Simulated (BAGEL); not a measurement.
**ZnHBr (SMILES [ZnH][Br]) at B3LYP/6-31G(d) (density fitting with qzvpp-jkfit, spherical functions)**

What is the energy change on altering one bond length of ZnHBr at B3LYP/6-31G* (density fitting with qzvpp-jkfit, spherical functions)? 

The calculation is run with BAGEL 1.2.2.

2 further runs of the same task are left out: 1 that didn't finish, 1 set aside as unsound or not needed.

## 1. Starting point

ZnHBr has 3 atoms, charge 0, and is taken as a singlet. As SMILES, `[ZnH][Br]`. Geometry: relaxed at PBE0-D4/def2-TZVP.

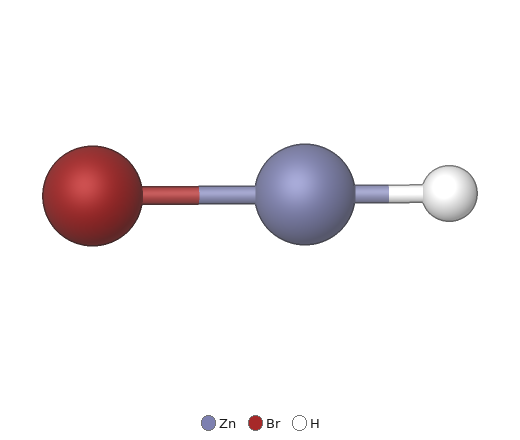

The structure, seen from a chosen angle (zinc blue, bromine red, hydrogen white).

## 2. The energy at B3LYP/6-31G(d) (density fitting with qzvpp-jkfit, spherical functions)

Contents of input.json:

```json
{ "bagel" : [

{
  "title" : "molecule",
  "basis" : "6-31gs.json",
  "df_basis" : "qzvpp-jkfit",
  "angstrom" : true,
  "geometry" : [
    { "atom" : "Zn", "xyz" : [      -0.193800,      -0.111300,      -0.118200 ] },
    { "atom" : "Br", "xyz" : [       1.589400,       0.729900,       0.948500 ] },
    { "atom" : "H", "xyz" : [      -1.406500,      -0.683300,      -0.843500 ] }
  ]
},

{
  "title" : "ks",
  "xc_func" : "b3lyp"
},

{
  "title" : "print",
  "file" : "orbitals.molden",
  "orbitals" : true
}

]}
```

The basis set 6-31G* is read from a file made from the Basis Set Exchange's data (not shown).

Launch:

```
BAGEL_NUM_THREADS=1 BAGEL input.json > input.out
```

The log of the run:

```text
* using 1 threads per process

  ===============================================================
  ===============================================================

  *** Geometry ***

  { "atom" : "Zn", "xyz" : [     -0.366229,     -0.210327,     -0.223366 ] },
  { "atom" : "Br", "xyz" : [      3.003531,      1.379311,      1.792405 ] },
  { "atom" : "H", "xyz" : [     -2.657900,     -1.291250,     -1.593984 ] },

  Number of auxiliary basis functions:      548

  Since a DF basis is specified, we compute 2- and 3-index integrals:
    o Being stored without compression. Storage requirement is 0.020 GB

  Number of basis functions:       68
  Number of electrons      :       66

    * METHOD: MOLECULE                             0.32

  *** Kohn-Sham DFT ***

    * Removing 3344 points whose weight is below 1.00e-10
    * Grid points: 41374

  === Nuclear Repulsion ===
   263.1942408118

       - DIIS with orbital gradients will be used.

  === KS iteration (b3lyp / 6-31gs.json) ===
      0      -4270.58242253          0.18302381           0.22
      1      -4065.04069894          0.61299762           0.21
      2      -4200.11044323          0.18247919           0.21
      3      -3864.78078015          0.25601222           0.21
      4      -4347.89850902          0.14003711           0.21
      5      -4353.08505049          0.03890012           0.21
      6      -4353.60585051          0.00840817           0.21
      7      -4353.58826713          0.01236702           0.21
      8      -4353.62497048          0.00036571           0.21
      9      -4353.62503712          0.00010604           0.21
     10      -4353.62503651          0.00009464           0.21
     11      -4353.62504161          0.00000187           0.21
     12      -4353.62504161          0.00000096           0.21
     13      -4353.62504162          0.00000016           0.21
     14      -4353.62504162          0.00000002           0.21
     15      -4353.62504162          0.00000001           0.21
     16      -4353.62504162          0.00000000           0.21
    * SCF iteration converged.

    * Permanent dipole moment:
           (    0.536962,     0.253341,     0.321274) a.u.

    * METHOD: KS                                   3.66

    * METHOD: PRINT                                0.01

  ===============================================================
```

It took 4.2 s on 1 thread of Arm Neoverse V2, shared host; peak memory 0.2 GiB.

## 3. The distorted shape, same level

Contents of dft.json:

```json
{ "bagel": [

{
  "title": "molecule",
  "basis": "6-31gs.json",
  "df_basis": "qzvpp-jkfit",
  "angstrom": true,
  "geometry": [
    { "atom": "Zn", "xyz": [    0.412515,    0.174683,    0.244429 ] },
    { "atom": "Br", "xyz": [    2.195715,    1.015883,    1.311129 ] },
    { "atom": "H", "xyz": [   -1.406500,   -0.683300,   -0.843500 ] }
  ]
},
{
  "title": "ks",
  "xc_func": "b3lyp"
},
{
  "title": "print",
  "file": "orbitals.molden",
  "orbitals": true
}

]}
```

The basis set 6-31G* is read from a file made from the Basis Set Exchange's data (not shown).

Launch:

```
BAGEL_NUM_THREADS=1 BAGEL dft.json > dft.out
```

The log of the run:

```text
* using 1 threads per process

  ===============================================================
  ===============================================================

  *** Geometry ***

  { "atom" : "Zn", "xyz" : [      0.779540,      0.330103,      0.461904 ] },
  { "atom" : "Br", "xyz" : [      4.149300,      1.919741,      2.477675 ] },
  { "atom" : "H", "xyz" : [     -2.657900,     -1.291250,     -1.593984 ] },

  Number of auxiliary basis functions:      548

  Since a DF basis is specified, we compute 2- and 3-index integrals:
    o Being stored without compression. Storage requirement is 0.020 GB

  Number of basis functions:       68
  Number of electrons      :       66

    * METHOD: MOLECULE                             0.32

  *** Kohn-Sham DFT ***

    * Removing 2919 points whose weight is below 1.00e-10
    * Grid points: 41799

  === Nuclear Repulsion ===
   258.8953322819

       - DIIS with orbital gradients will be used.

  === KS iteration (b3lyp / 6-31gs.json) ===
      0      -4270.86096843          0.18247287           0.23
      1      -4068.42648378          0.65739019           0.22
      2      -4201.69596622          0.17582462           0.21
      3      -3867.52482567          0.25420352           0.21
      4      -4346.55167835          0.14001636           0.21
      5      -4353.06527790          0.04149362           0.21
      6      -4353.22418361          0.02384678           0.21
      7      -4353.54992250          0.00648773           0.21
      8      -4353.56410118          0.00173511           0.21
      9      -4353.56588391          0.00053364           0.21
     10      -4353.56608225          0.00021083           0.21
     11      -4353.56610612          0.00000981           0.21
     12      -4353.56610619          0.00000361           0.21
     13      -4353.56610619          0.00000224           0.21
     14      -4353.56610620          0.00000054           0.21
     15      -4353.56610620          0.00000021           0.21
     16      -4353.56610620          0.00000005           0.21
     17      -4353.56610620          0.00000002           0.21
     18      -4353.56610620          0.00000000           0.21
    * SCF iteration converged.

    * Permanent dipole moment:
           (    0.155739,     0.073519,     0.093269) a.u.

    * METHOD: KS                                   4.15

    * METHOD: PRINT                                0.01

  ===============================================================
```

Run time: 4.8 s. Hardware: 1 thread of Arm Neoverse V2, shared host; peak memory 0.2 GiB.

## 4. Summary of results

At B3LYP/6-31G* (density fitting with qzvpp-jkfit, spherical functions):

```
                                                          quantity           value
                                         first shape: total energy  -4353.62504 Eh
                                        first shape: dipole moment          1.72 D
                                          first shape: HOMO energy        -7.98 eV
                                          first shape: LUMO energy        -0.84 eV
                                        first shape: HOMO–LUMO gap         7.14 eV
                                     distorted shape: total energy  -4353.56611 Eh
                                    distorted shape: dipole moment          0.50 D
                                      distorted shape: HOMO energy        -7.58 eV
                                      distorted shape: LUMO energy        -2.60 eV
                                    distorted shape: HOMO–LUMO gap         4.98 eV
energy change with the Zn1–H3 bond stretched from 1.524 to 2.287 Å        1.604 eV
```

**Reading.** With the Zn1–H3 bond stretched from 1.524 to 2.287 Å the energy rises by 1.60 eV (155 kJ/mol). The first shape isn't relaxed at this level, so the change isn't measured from a minimum.
